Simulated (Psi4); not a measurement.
# SiH2O (SMILES O=[SiH2]) at HF/3-21G

Aim: the vertical ionisation energy of SiH2O at HF/3-21G, from 2 runs. 

Program for the calculation: Psi4 1.11.

### Step 1. Starting point

SiH2O: 4 atoms, total charge 0, spin state singlet. SMILES: `O=[SiH2]`. The coordinates come from a PBE0-D4/def2-TZVP relaxation.

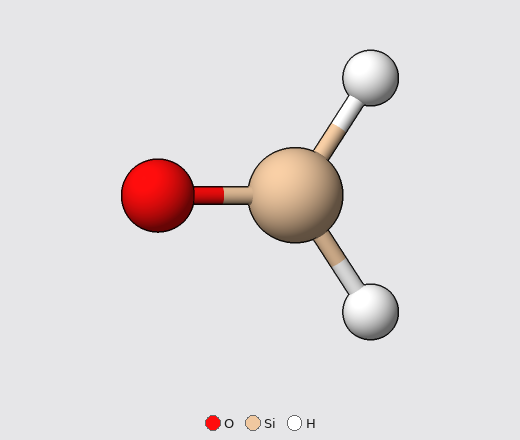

Viewed from a chosen angle; oxygen red, silicon light orange, hydrogen white.

### Step 2. A single-point energy at HF/3-21G

h2osi.dat

```
memory 2200 MB

molecule {
  0 1
  O     -0.283200     0.413500     1.469500
  Si    -0.006700     0.009800     0.034900
  H      0.439900    -1.346000    -0.376200
  H     -0.150000     0.922700    -1.128300
  symmetry c1
}

set globals {
  basis         3-21G
  puream        true
  e_convergence 1e-09
  d_convergence 1e-08
  scf_type      pk
}

e_tot, wfn = energy('scf', return_wfn=True)
oeprop(wfn, 'MAYER_INDICES', 'MULLIKEN_CHARGES', 'QUADRUPOLE')
```

Launch:

```sh
psi4 h2osi.dat h2osi.out -n 1
```

h2osi.out:

```text
[...]
  Running in c1 symmetry.
[...]
  Nuclear repulsion =   52.484789994440831
[...]
  Multiplicity = 1
[...]
  Nalpha       = 12
  Nbeta        = 12
[...]
    Number of basis functions: 26
[...]
   @RHF iter   1:  -362.80530158397676   -6.77885e-01   2.11310e-02 ADIIS/DIIS
[...]
   @RHF iter  11:  -362.95350602958956   -1.08002e-12   3.09339e-09 DIIS
[...]
    Orbital Energies [Eh]
    ---------------------
    Doubly Occupied:
       1A    -68.353250     2A    -20.424567     3A     -6.167281
       4A     -4.263753     5A     -4.261827     6A     -4.261182
       7A     -1.266376     8A     -0.707395     9A     -0.557124
      10A     -0.510917    11A     -0.439245    12A     -0.428724
[...]
  @RHF Final Energy:  -362.95350602958956
   => Energetics <=
    Nuclear Repulsion Energy =             52.4847899944408312
    One-Electron Energy =                -607.5933113066397482
    Two-Electron Energy =                 192.1550152826094120
    Total Energy =                       -362.9535060295895619
[...]
 Multipole Moments:
 ------------------------------------------------------------------------------------
     Multipole            Electronic (a.u.)      Nuclear  (a.u.)        Total (a.u.)
 ------------------------------------------------------------------------------------
 L = 1.  Multiply by 2.5417464519 to convert [e a0] to [Debye]
 Dipole X            :         -0.1860154            0.4532372            0.2672218
 Dipole Y            :          0.2716539           -0.6618064           -0.3901525
 Dipole Z            :          0.9660106           -2.3521705           -1.3861599
 Magnitude           :                                                    1.4646043
 L = 2.  Multiply by 1.3450342976 to convert [e a0^2] to [Debye ang]
 Quadrupole XX       :        -15.2307756            2.4361947          -12.7945810
 Quadrupole XY       :          5.8328141           -5.0394123            0.7934018
[...]
  Mulliken Charges: (a.u.)
   Center  Symbol    Alpha    Beta     Spin     Total
       1     O     4.36242  4.36242  0.00000 -0.72484
       2    SI     6.42488  6.42488  0.00000  1.15024
       3     H     0.60635  0.60635  0.00000 -0.21271
       4     H     0.60635  0.60635  0.00000 -0.21270
   Total alpha = 12.00000, Total beta = 12.00000, Total charge = -0.00000
  Mayer Bond Indices:
[...]
```

Run time: 3.6 s. Hardware: 1 thread of Intel Xeon Platinum 8259CL at 2.50GHz (Skylake/Cascade Lake), shared host; peak memory 0.18 GiB.

### Step 3. The doublet cation: energy and gradient at UHF/3-21G

calc.in

```
memory 2200 mb

molecule {
  1 2
  O     -0.53517044     0.78140175     2.77695254
  Si    -0.01266117     0.01851932     0.06595144
  H      0.83129052    -2.54357136    -0.71091497
  H     -0.28345892     1.74365030    -2.13217799
  units au
  symmetry c1
}

set basis 3-21G
set reference uhf
set puream true
set e_convergence 1e-09
set d_convergence 1e-08
set scf_type pk
set maxiter 100

gradient('hf')
```

Launch:

```sh
psi4 -i calc.in -o calc.out -n 1
```

calc.out:

```text
[...]
  Running in c1 symmetry.
[...]
  Nuclear repulsion =   52.484790023665980
[...]
  Multiplicity = 2
[...]
  Nalpha       = 12
  Nbeta        = 11
[...]
    Number of basis functions: 26
[...]
   @UHF iter   1:  -362.38764248770610   -2.60226e-01   1.90640e-02 DIIS/ADIIS
[...]
   @UHF iter  16:  -362.63576286087817    2.27374e-13   8.60025e-09 DIIS
[...]
   @S^2 Observed:                7.637154913E-01
[...]
    Orbital Energies [Eh]
    ---------------------
    Alpha Occupied:
       1A    -68.663608     2A    -20.842867     3A     -6.477871
       4A     -4.575001     5A     -4.570423     6A     -4.570374
       7A     -1.716166     8A     -1.005532     9A     -0.972168
      10A     -0.877010    11A     -0.875958    12A     -0.771947
    Alpha Virtual:
      13A     -0.219706    14A     -0.107117    15A     -0.022556
      16A      0.011883    17A      0.146743    18A      0.190809
      19A      0.229152    20A      0.387914    21A      1.019626
      22A      1.057635    23A      1.474050    24A      1.509147
      25A      1.609943    26A      2.611645
[...]
  @UHF Final Energy:  -362.63576286087817
   => Energetics <=
    Nuclear Repulsion Energy =             52.4847900236659797
    One-Electron Energy =                -599.6691229869616109
    Two-Electron Energy =                 184.5485701024175000
    Total Energy =                       -362.6357628608781738
  UHF NO Occupations:
  HONO-2 :   10  A 1.9976926
  HONO-1 :   11  A 1.9967961
[...]
 Multipole Moments:
 ------------------------------------------------------------------------------------
     Multipole            Electronic (a.u.)      Nuclear  (a.u.)        Total (a.u.)
 ------------------------------------------------------------------------------------
 L = 1.  Multiply by 2.5417464519 to convert [e a0] to [Debye]
 Dipole X            :         -0.1802763            0.4532372            0.2729609
 Dipole Y            :          0.2633016           -0.6618064           -0.3985047
 Dipole Z            :          0.9361166           -2.3521705           -1.4160539
 Magnitude           :                                                    1.4961692
[...]
  -Total Gradient:
     Atom            X                  Y                   Z
    ------   -----------------  -----------------  -----------------
       1        0.031339540786    -0.045758100178    -0.162609744838
       2       -0.037192271882     0.054290384750     0.193046041410
       3        0.002889829833    -0.004129858459    -0.015253268469
       4        0.002962901263    -0.004402426114    -0.015183028103
[...]
```

It took 3.9 s on 1 thread of Intel Xeon Platinum 8259CL at 2.50GHz (Skylake/Cascade Lake), shared host; peak memory 0.18 GiB.

### Step 4. Results

At HF/3-21G:

| quantity | value |
| --- | --- |
| singlet SiH2O: total energy | -362.95351 Eh |
| singlet SiH2O: dipole moment | 3.72 D |
| singlet SiH2O: HOMO energy | -11.67 eV |
| singlet SiH2O: LUMO energy | 1.66 eV |
| singlet SiH2O: HOMO–LUMO gap | 13.33 eV |
| doublet cation: total energy | -362.63576 Eh |
| doublet cation: HOMO energy (highest over α and β) | -21.01 eV |
| doublet cation: LUMO energy (lowest over α and β) | -6.41 eV |
| doublet cation: ⟨S²⟩ | 0.764 |
| doublet cation: largest force on an atom | 10.488 eV/Å |
| vertical ionisation energy (to the doublet cation) | 8.646 eV |

Removing an electron at fixed nuclei costs 8.65 eV (199 kcal/mol). The negative HOMO energy of the first species, 11.67 eV, lies 3.02 eV above that difference.
